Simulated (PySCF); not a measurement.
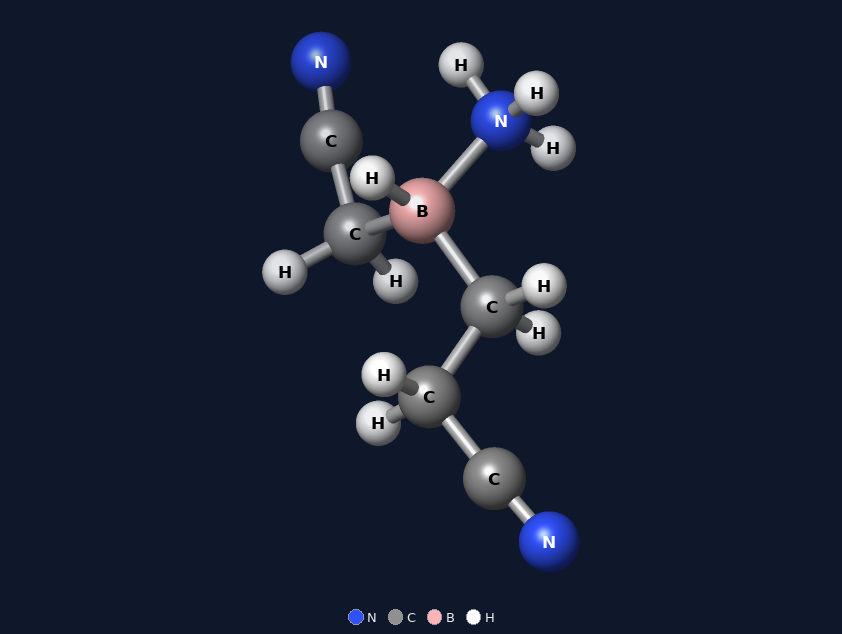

The geometry was computed by an optimisation with GFN2-xTB. No frequency run is at hand to confirm it as a minimum. Level of theory: PBE0/pcSseg-1, gas phase (PySCF 2.14.0).

> Estimate the LUMO energy (Kohn–Sham orbital).

−0.13 eV.

> What is the dipole moment?

3.94 D.

> Give the HOMO energy (Kohn–Sham orbital) at this level.

−8.48 eV.

The geometry is semi-empirical. Around B such bond lengths and angles can be off by a tenth of an ångström or more and by several degrees, and values that hang on the shape move with them.

The PBE0/pcSseg-1 NMR shielding run behind this (19 atoms in its input) took 63 s of wall time on one thread of Arm Neoverse N1, with a peak memory of 0.92 GiB. The host was shared with other jobs, which can slow a run.
